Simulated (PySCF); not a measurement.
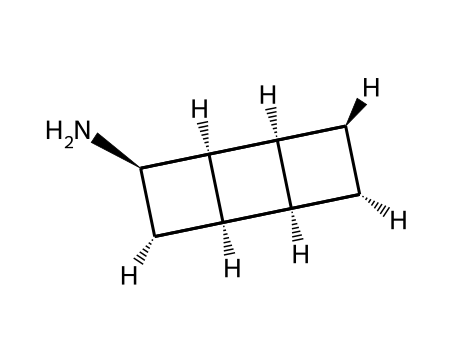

A structural formula.

Transcribe the drawing into SMILES.

N[C@]12[C@H]3[C@@H]4C5[C@H]3[C@H]1[C@@H]5[C@@H]42

Give the formula, hydrogens included.

C8H9N.

An optimisation with GFN2-xTB gave a structure of which point group?

Cs.

More results for the same structure follow; atom numbers are the same in all pictures, views and colours differ. Computed geometry: GFN2-xTB optimisation. No frequency run is at hand to confirm it as a minimum.

**Shape**

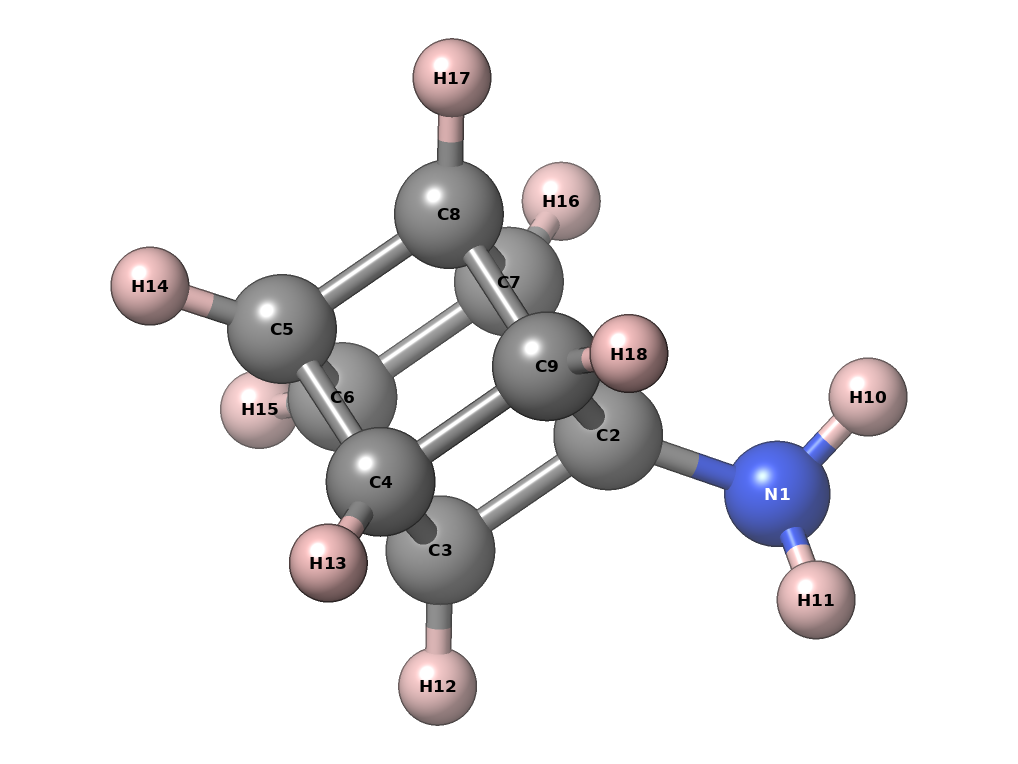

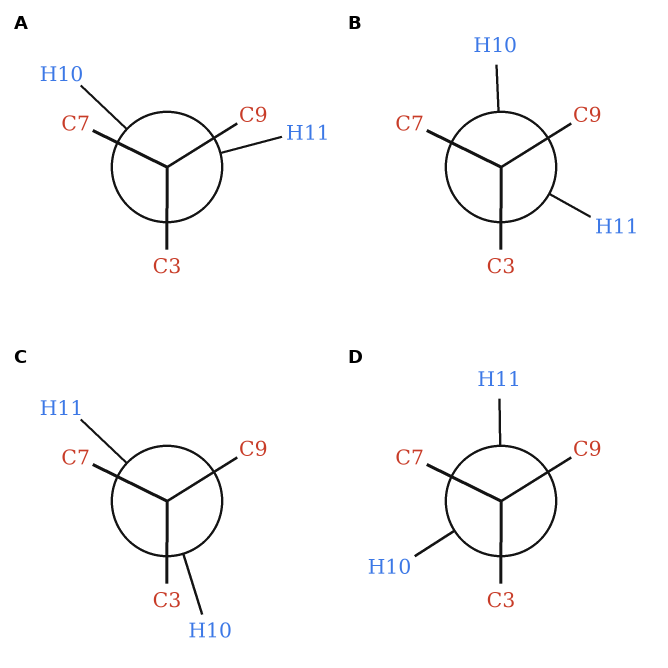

Atoms fade into the background with distance from the viewer. Bonds that would overlap in a projection are set slightly apart. No frequency run is at hand to confirm it as a minimum.

Which Newman projection shows the view along C2–N1, with C2 in front?

B. The torsion angle C3–C2–N1–H10 is 177°, antiperiplanar (anti).

**Electronic properties**

No frequency run is at hand to confirm it as a minimum. Properties computed with PBE0/pcSseg-1, gas phase (PySCF 2.14.0).

What is the HOMO energy (Kohn–Sham orbital)?

−6.24 eV.

Give the LUMO energy (Kohn–Sham orbital) at this level.

1.33 eV.

Estimate the dipole moment.

1.13 D.

**NMR shielding**

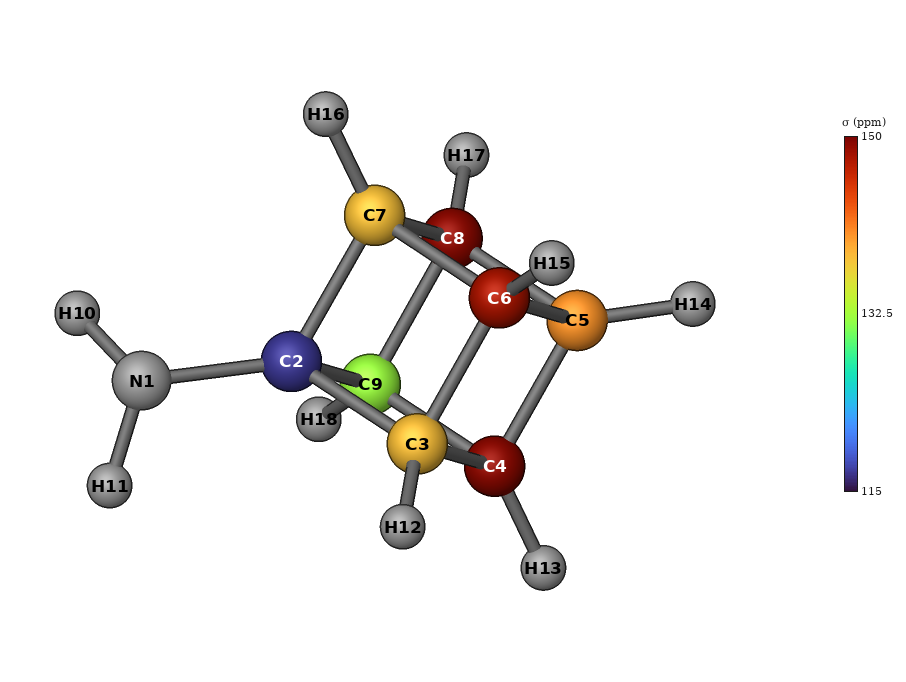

Atoms are coloured by their isotropic NMR shieldings (C only, the others grey). No frequency run is at hand to confirm it as a minimum. Properties computed with GIAO PBE0/pcSseg-1 NMR shielding, non-relativistic, gas phase (PySCF 2.14.0).

Which C atom is the most shielded (lowest chemical shift)?

C4, C8 (149.1 ppm).

Which C atom is the least shielded (highest chemical shift)?

C2 (117.0 ppm).

How wide is the range of C shifts?

32.1 ppm.

List the isotropic NMR shieldings of the C atoms.

```tsv
atom	σ (ppm)
C2	117.0
C3	138.0
C4	149.1
C5	140.3
C6	147.8
C7	138.0
C8	149.1
C9	132.2
```

**Charges**

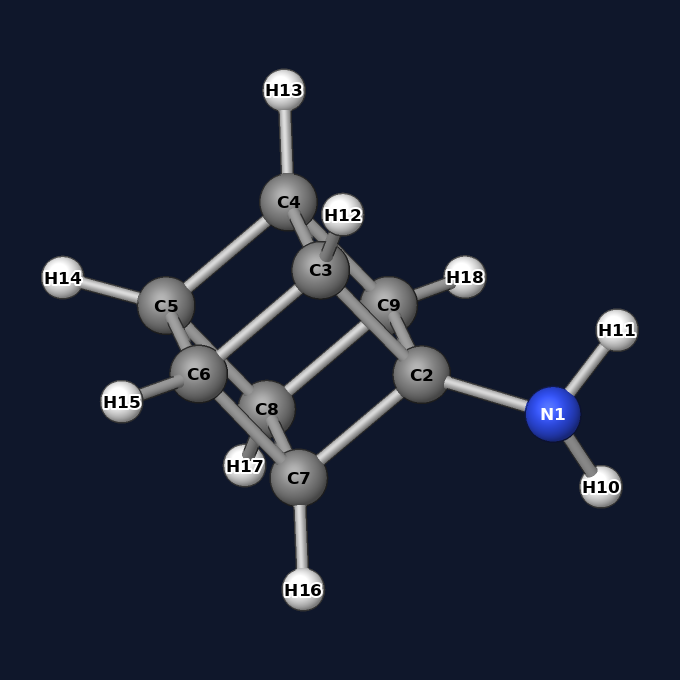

The questions are on Mulliken charges. No frequency run is at hand to confirm it as a minimum. Method: PBE0/pcSseg-1, gas phase (PySCF 2.14.0).

Which atom carries the highest charge (most positive or least negative)?

H10, H11 (0.17 e).

And the lowest?

N1 (−0.44 e).

List the Mulliken charges.

```
atom  value (e)
  N1      −0.44
  C2       0.05
  C3      −0.04
  C4      −0.07
  C5      −0.07
  C6      −0.06
  C7      −0.04
  C8      −0.07
  C9      −0.05
 H10       0.17
 H11       0.17
 H12       0.06
 H13       0.07
 H14       0.07
 H15       0.07
 H16       0.06
 H17       0.07
 H18       0.05
```

**Bond orders**

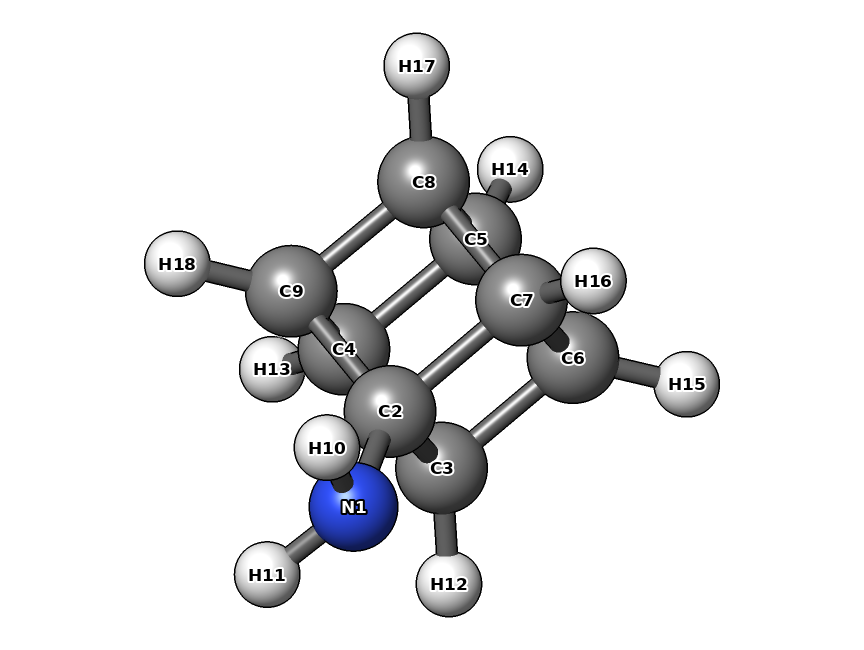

The thickness of each stick grows with its Mayer bond order. No frequency run is at hand to confirm it as a minimum. Method: PBE0/pcSseg-1 (PySCF 2.14.0).

List the Mayer bond orders of N1–C2, N1–H10, C2–C3, C2–C9, C5–C6, C4–C5, C5–H14, C3–C6, C6–H15, C3–C4, C3–H12, C4–C9, C4–H13, C9–H18 (one bond of each equivalent set).

| bond | Mayer order | length (Å) |
| --- | --- | --- |
| N1–C2 | 1.05 | 1.418 |
| N1–H10 | 0.95 | 1.014 |
| C2–C3 | 0.95 | 1.548 |
| C2–C9 | 0.93 | 1.565 |
| C5–C6 | 0.96 | 1.543 |
| C4–C5 | 0.96 | 1.543 |
| C5–H14 | 1.01 | 1.083 |
| C3–C6 | 0.95 | 1.543 |
| C6–H15 | 1.01 | 1.083 |
| C3–C4 | 0.94 | 1.543 |
| C3–H12 | 1.01 | 1.083 |
| C4–C9 | 0.95 | 1.543 |
| C4–H13 | 1.01 | 1.084 |
| C9–H18 | 1.01 | 1.085 |

Mulliken values depend strongly on the basis set and can even reverse the polarity of a bond.

The PBE0/pcSseg-1 NMR shielding run behind this (18 atoms in its input) took 26 s (wall time) on one thread (processor not recorded).
